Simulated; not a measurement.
# AlF2HO: molecular dynamics

Aim: follow the molecule's vibrations and see whether its bonds hold. The start is relaxed first. Runs: 150 steps of 0.5 fs at constant energy, with velocities drawn for 500 K; 40 steps of 4 fs under a Nosé-Hoover thermostat at 200 K.

All numbers below are computed with an electronic-structure code (RKS PBE/cc-pVDZ).

## (1) Starting point

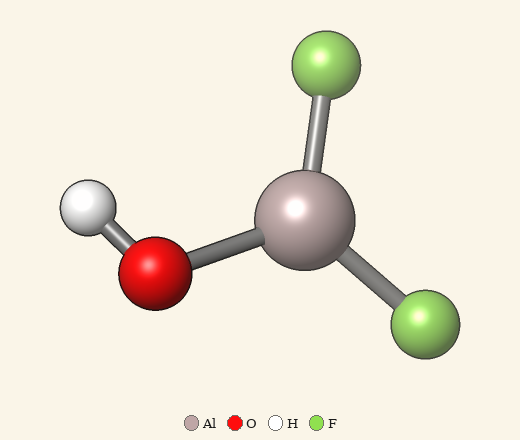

The starting structure, seen from a chosen angle (aluminium light grey, oxygen red, hydrogen white, fluorine green).

Structure file:

```xyz
5

Al    0.0000    0.0000    0.0000
O     0.0000    0.0000    1.7800
H    -0.9095   -0.2814    2.1171
F     1.4635    0.0000   -0.8450
F    -1.4635    0.0000   -0.8450
```

## (2) Relaxing the start

input.yaml

```yaml
crystal:
  periodic: [false, false, false]
  atoms:
    - { symbol: Al, position_ang: [0.0, 0.0, 0.0] }
    - { symbol: O, position_ang: [0.0, 0.0, 1.78] }
    - { symbol: H, position_ang: [-0.9095, -0.2814, 2.1171] }
    - { symbol: F, position_ang: [1.4635, 0.0, -0.845] }
    - { symbol: F, position_ang: [-1.4635, 0.0, -0.845] }
basis:
  gaussian: { orbitals: cc-pVDZ }
hamiltonian:
  xc: pbe
relax:
  f_tol: 0.02
  max_steps: 40
```

Started as:

```sh
> dft run input.yaml --threads 1 --pin off --max-ram 2048MiB --backend cpu --events-out ev --progress --plain --runs-dir out
```

The program printed, shortened:

```text
Warning: RAYON_NUM_THREADS=1 ignored (pool sized by the plan → 1); use --threads N
[...]
Functional definition: PBE
[...]
718 factors; their error is unknown
[...]
mean field -14088.04465993 eV, -517.7260920329 hartree, gradient 1.5e-5 eV, S^2 0.000000; 0 other end points of the search recorded, 0 dependent functions left out
[...]
reference -14088.04470296 eV, -517.7260936142 hartree; 20, 20 occupied and 45, 45 virtual orbitals, 718 factors
relax step   1: F+E_penalty+E_count = -14088.04465993 eV  Δ(F+E_penalty+E_count) = +0.000e0 eV  max|allowed force component| = 1.192e0 eV/Å  Δτ_max = 0.0000 Å  (24 SCF iters, accepted)
[...]
relax step   5: F+E_penalty+E_count = -14088.11524752 eV  Δ(F+E_penalty+E_count) = -1.236e-3 eV  max|allowed force component| = 6.754e-2 eV/Å  Δτ_max = 0.0130 Å  (24 SCF iters, accepted)
[...]
relax step   6: F+E_penalty+E_count = -14088.11557349 eV  Δ(F+E_penalty+E_count) = -3.260e-4 eV  max|allowed force component| = 7.931e-3 eV/Å  Δτ_max = 0.0108 Å  (24 SCF iters, accepted)
718 factors; their error is unknown
mean field -14088.11557349 eV, -517.7286980582 hartree, gradient 8.2e-5 eV, S^2 0.000000; 1 other end points of the search recorded, 0 dependent functions left out
[...]
reference -14088.11561611 eV, -517.7286996242 hartree; 20, 20 occupied and 45, 45 virtual orbitals, 718 factors
Total energy: -14088.11561611 eV, -517.7286996242 hartree
Atom 0 at    -0.022129    -0.029087     0.006065 Å, force     0.007931     0.001028     0.001682 eV/Å
Atom 1 at    -0.007071    -0.121369     1.732241 Å, force    -0.005715    -0.000011    -0.000367 eV/Å
Atom 2 at    -0.875225    -0.166478     2.174190 Å, force     0.000402    -0.000546     0.003741 eV/Å
Atom 3 at     1.454032     0.052794    -0.812965 Å, force     0.003932    -0.000146    -0.003570 eV/Å
Atom 4 at    -1.459107    -0.017260    -0.892430 Å, force    -0.006549    -0.000325    -0.001486 eV/Å
Dipole moment:    -0.283338    -0.023859     0.309540 e Å
```

Wall time 9.2 s (1 thread of Arm Neoverse V2, shared host); peak memory 0.13 GiB.

Relaxation path:

| step | energy from step 1 (eV) | largest force component (eV/Å) |
| --- | --- | --- |
| 1 | 0.0000 | 1.1924 |
| 2 | -0.0382 | 0.7831 |
| 3 | -0.0537 | 0.6892 |
| 4 | -0.0694 | 0.1485 |
| 5 | -0.0706 | 0.0675 |
| 6 | -0.0709 | 0.0079 |

Step 1 is the start.

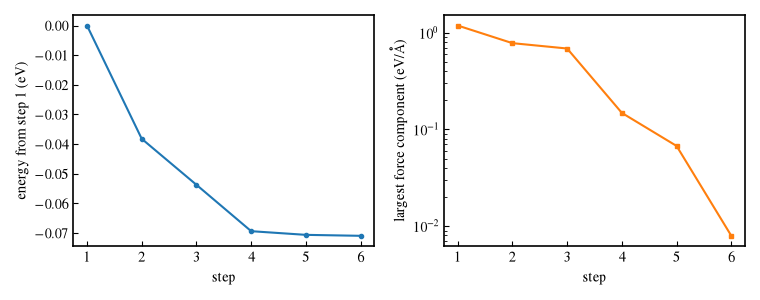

How energy and force went from step to step.

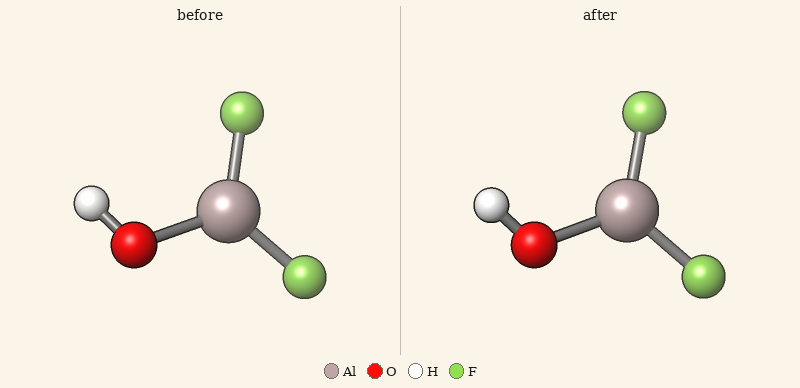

Before and after, at one scale.

After: Bond lengths: Al1–O2 1.729 Å, O2–H3 0.975 Å, Al1–F4 1.690 Å, Al1–F5 1.695 Å. Angles: Al1–O2–H3 116.6°, O2–Al1–F4 118.6°, O2–Al1–F5 122.5°, F4–Al1–F5 118.9°.

## (3) Run 1

150 steps of 0.5 fs at constant energy, with velocities drawn for 500 K, from the relaxed start. H is given a mass of 2.014 u.

input.yaml

```yaml
crystal:
  periodic: [false, false, false]
  atoms:
    - { symbol: Al, position_ang: [-0.022129, -0.029087, 0.006065] }
    - { symbol: O, position_ang: [-0.007071, -0.121369, 1.732241] }
    - { symbol: H, position_ang: [-0.875225, -0.166478, 2.17419] }
    - { symbol: F, position_ang: [1.454032, 0.052794, -0.812965] }
    - { symbol: F, position_ang: [-1.459107, -0.01726, -0.89243] }
basis:
  gaussian: { orbitals: cc-pVDZ }
hamiltonian:
  xc: pbe
md:
  timestep: 0.5
  n_steps: 150
  ensemble: nve
  temperature: 500.0
  initial_velocities: maxwell_boltzmann
  seed: 876981
  masses: [{ species: H, mass: 2.014 }]
```

Started as:

```sh
> dft run input.yaml --threads 1 --pin off --max-ram 2048MiB --backend cpu --events-out ev --progress --plain --runs-dir out
```

The program printed, shortened:

```text
Warning: RAYON_NUM_THREADS=1 ignored (pool sized by the plan → 1); use --threads N
[...]
[... 1 set-up line as earlier in the session ...]
[...]
718 factors; their error is unknown
[...]
mean field -14088.11554342 eV, -517.7286969529 hartree, gradient 1.3e-5 eV, S^2 0.000000; 0 other end points of the search recorded, 0 dependent functions left out
[...]
reference -14088.11558569 eV, -517.7286985063 hartree; 20, 20 occupied and 45, 45 virtual orbitals, 718 factors
md step     0: t =     0.00 fs  T =   500.0 K  F+E_penalty+E_count = -14088.11554342 eV  E_kin = 0.193890 eV  conserved = -14087.92165342 eV  (24 SCF iters)
[...]
md step    19: t =     9.50 fs  T =   354.2 K  F+E_penalty+E_count = -14088.05887983 eV  E_kin = 0.137349 eV  conserved = -14087.92153096 eV  (21 SCF iters)
[...]
md step    38: t =    19.00 fs  T =   272.1 K  F+E_penalty+E_count = -14088.02712023 eV  E_kin = 0.105499 eV  conserved = -14087.92162162 eV  (26 SCF iters)
[...]
md step    57: t =    28.50 fs  T =    83.1 K  F+E_penalty+E_count = -14087.95375304 eV  E_kin = 0.032212 eV  conserved = -14087.92154123 eV  (22 SCF iters)
[...]
md step    74: t =    37.00 fs  T =    99.0 K  F+E_penalty+E_count = -14087.96004502 eV  E_kin = 0.038409 eV  conserved = -14087.92163556 eV  (26 SCF iters)
md step    75: t =    37.50 fs  T =    97.0 K  F+E_penalty+E_count = -14087.95924817 eV  E_kin = 0.037626 eV  conserved = -14087.92162187 eV  (26 SCF iters)
```

## (4) More of the same log: dynamics from the start

Output, continued, shortened:

```text
md step    76: t =    38.00 fs  T =    93.4 K  F+E_penalty+E_count = -14087.95783172 eV  E_kin = 0.036232 eV  conserved = -14087.92159943 eV  (26 SCF iters)
[...]
md step    94: t =    47.00 fs  T =    91.0 K  F+E_penalty+E_count = -14087.95685078 eV  E_kin = 0.035300 eV  conserved = -14087.92155090 eV  (21 SCF iters)
[...]
md step   112: t =    56.00 fs  T =   277.7 K  F+E_penalty+E_count = -14088.02930957 eV  E_kin = 0.107704 eV  conserved = -14087.92160513 eV  (26 SCF iters)
[...]
md step   130: t =    65.00 fs  T =   307.9 K  F+E_penalty+E_count = -14088.04095237 eV  E_kin = 0.119392 eV  conserved = -14087.92156034 eV  (25 SCF iters)
[...]
md step   148: t =    74.00 fs  T =   403.5 K  F+E_penalty+E_count = -14088.07807138 eV  E_kin = 0.156451 eV  conserved = -14087.92162074 eV  (27 SCF iters)
[...]
md step   149: t =    74.50 fs  T =   402.1 K  F+E_penalty+E_count = -14088.07752534 eV  E_kin = 0.155926 eV  conserved = -14087.92159925 eV  (27 SCF iters)
[...]
md step   150: t =    75.00 fs  T =   400.0 K  F+E_penalty+E_count = -14088.07668536 eV  E_kin = 0.155108 eV  conserved = -14087.92157726 eV  (25 SCF iters)
Total energy: -14088.07672759 eV, -517.7272704976 hartree
Atom 0 at    -0.048365     0.025351     0.014731 Å, force     0.068038    -0.437420    -0.169726 eV/Å
Atom 1 at     0.038876    -0.146632     1.744835 Å, force     0.381012     0.184531    -0.635579 eV/Å
Atom 2 at    -0.782799    -0.228218     2.240158 Å, force    -0.537020    -0.028920     0.296283 eV/Å
Atom 3 at     1.451661     0.035425    -0.791276 Å, force    -0.303536     0.137361     0.112700 eV/Å
Atom 4 at    -1.467966    -0.049385    -0.944026 Å, force     0.391506     0.144447     0.396322 eV/Å
Dipole moment:    -0.319673     0.063125     0.352243 e Å
```

Wall time 2.8 min (1 thread of Arm Neoverse V2, shared host); peak memory 0.1 GiB.

## (5) What the atoms did

The trajectory, every 6 steps (energies from step 0):

| time (fs) | T (K) | potential energy change (meV/atom) | total energy change (meV/atom) |
| --- | --- | --- | --- |
| 0.0 | 500 | 0.0 | 0.00 |
| 3.0 | 466 | 2.7 | 0.02 |
| 6.0 | 427 | 5.7 | 0.01 |
| 9.0 | 361 | 10.8 | 0.02 |
| 12.0 | 338 | 12.5 | 0.01 |
| 15.0 | 303 | 15.3 | 0.02 |
| 18.0 | 288 | 16.4 | 0.00 |
| 21.0 | 226 | 21.2 | 0.02 |
| 24.0 | 172 | 25.4 | 0.01 |
| 27.0 | 99 | 31.1 | 0.03 |
| 30.0 | 81 | 32.5 | 0.01 |
| 33.0 | 71 | 33.3 | 0.02 |
| 36.0 | 97 | 31.3 | 0.00 |
| 39.0 | 85 | 32.2 | 0.02 |
| 42.0 | 82 | 32.4 | 0.01 |
| 45.0 | 68 | 33.5 | 0.03 |
| 48.0 | 112 | 30.1 | 0.01 |
| 51.0 | 168 | 25.8 | 0.02 |
| 54.0 | 250 | 19.4 | 0.00 |
| 57.0 | 283 | 16.8 | 0.02 |
| 60.0 | 306 | 15.1 | 0.01 |
| 63.0 | 297 | 15.7 | 0.02 |
| 66.0 | 321 | 13.9 | 0.01 |
| 69.0 | 343 | 12.2 | 0.02 |
| 72.0 | 389 | 8.6 | 0.01 |
| 75.0 | 400 | 7.8 | 0.02 |

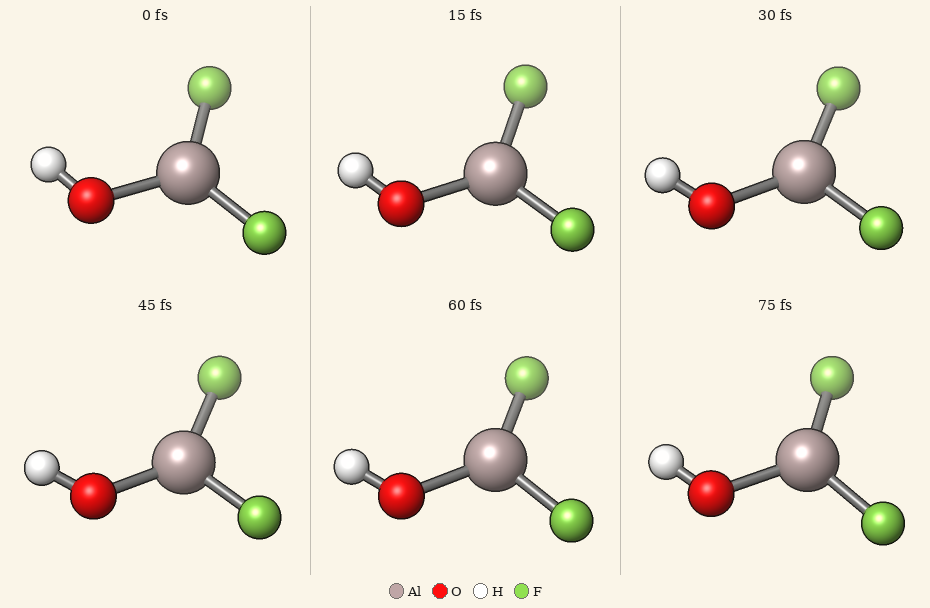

Six frames of the run, seen from a chosen angle. Sticks join atoms within a bonding distance in each frame.

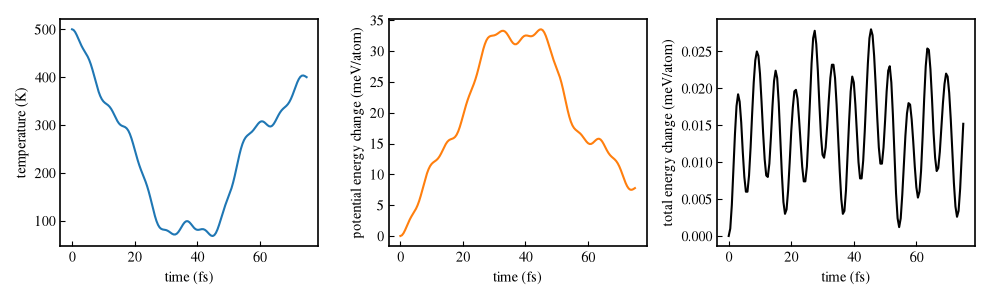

Time series of the run, each on its own scale.

(Part 1 of 2 ends here.)
